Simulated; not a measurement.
# La on Ni(100): the work function

The potential energy of an electron, averaged over planes parallel to the surface, for a clean slab of Ni(100) and one with La on its upper face (PBE). Zero is each slab's Fermi level.

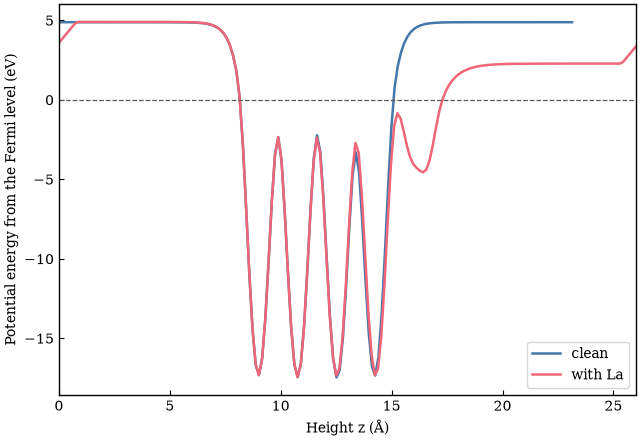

There is one La atom to 24.8 Å² of surface. La lowers the work function of the covered face from 4.88 to 2.28 eV; the bare lower face of the same slab stays at 4.90 eV. A drop means that the layer carries a dipole with its positive end outwards, of 0.36 e Å for each adsorbate. The slopes at the cell's edges are the counter-step of the dipole correction.

Unless a measurement is named, the values are calculated.

Run times and hardware (PBE, spin-polarised, cutoff 420 eV), all on 4 threads of Arm Neoverse V2, shared host:

| run | formula | atoms | k-mesh | wall time |
| --- | --- | --- | --- | --- |
| relaxation of atoms | Ni | 4 | 12×12×1 | 41 s |
| relaxation of atoms and DOS | LaNi16 | 17 | 6×6×1 | 21 min |
